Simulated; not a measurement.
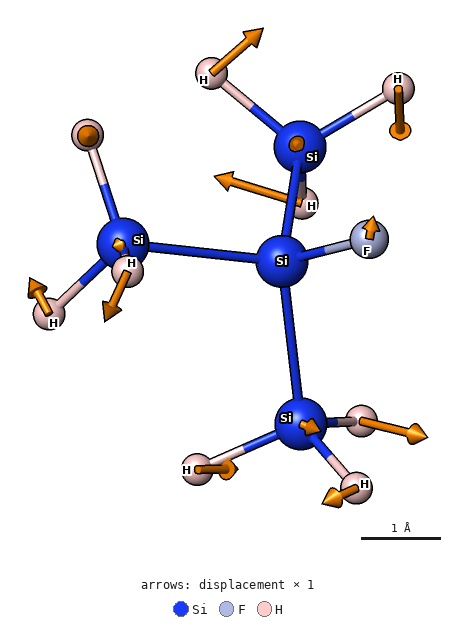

This is a relaxation of Si4H9F. The starting structure is drawn; orange arrows show the displacements, at their true length. The two geometries are superimposed by the best rigid fit.

A ball-and-stick model, seen from a free direction.

The run prepares the start of a later molecular dynamics calculation, from a guessed geometry.

Computed with an electronic-structure code, RKS PBE/6-31G.

Input file:
```yaml
crystal:
  periodic: [false, false, false]
  atoms:
    - { symbol: Si, position_ang: [0.0, 0.0, 0.0] }
    - { symbol: F, position_ang: [0.0, 0.0, 1.59] }
    - { symbol: Si, position_ang: [2.0935, 0.0, -0.7393] }
    - { symbol: H, position_ang: [2.5508, -1.3762, -0.9079] }
    - { symbol: H, position_ang: [2.1573, 0.6939, -2.0222] }
    - { symbol: H, position_ang: [2.951, 0.6823, 0.2255] }
    - { symbol: Si, position_ang: [-1.0456, 1.8115, -0.7393] }
    - { symbol: H, position_ang: [-2.4302, 1.478, -1.0607] }
    - { symbol: H, position_ang: [-1.0215, 2.8436, 0.2931] }
    - { symbol: H, position_ang: [-0.3743, 2.3069, -1.9374] }
    - { symbol: Si, position_ang: [-1.0456, -1.8115, -0.7393] }
    - { symbol: H, position_ang: [-1.7029, -2.4846, 0.3772] }
    - { symbol: H, position_ang: [-2.0454, -1.4265, -1.7311] }
    - { symbol: H, position_ang: [-0.0777, -2.7173, -1.3511] }
basis:
  gaussian: { orbitals: "6-31G" }
hamiltonian:
  xc: pbe
relax:
  f_tol: 0.02
  max_steps: 40
```

Launched with:
```bash
dft run input.yaml --threads 1 --pin off --max-ram 2048MiB --backend cpu --events-out ev --progress --plain --runs-dir out
```

> What did the optimiser do to the structure, and how much energy did it gain?

Over 17 geometry steps the energy falls by 120.4 kJ/mol. The largest force component goes from 5.5 to 0.019 eV/Å. The forces were under the threshold at step 6 (counted from 0), but the run went on from there. The atom that moves furthest after the best rigid fit is H12 (1.20 Å). By element the largest moves are H 1.20 Å, F 0.31 Å, Si 0.31 Å. Near-neighbour distances that change, for instance: Si1–Si11 2.218 → 2.381 Å, Si1–F2 1.590 → 1.747 Å, Si11–H13 1.460 → 1.516 Å, Si11–H12 1.460 → 1.514 Å. Among other motions, groups turn about Si1–Si11 by about 50°, Si1–Si7 by about 35°, Si1–Si3 by about 35°.

Limits of the set-up: the basis has no polarisation functions, which atoms past neon need.

Timing: the PBE/6-31G relaxation behind this (14 atoms in its input) took 1.7 min (wall time) on one thread of AMD EPYC 7R43 (Zen 3), with a peak memory of 0.14 GiB. The host was shared with other jobs. The program was a development build.
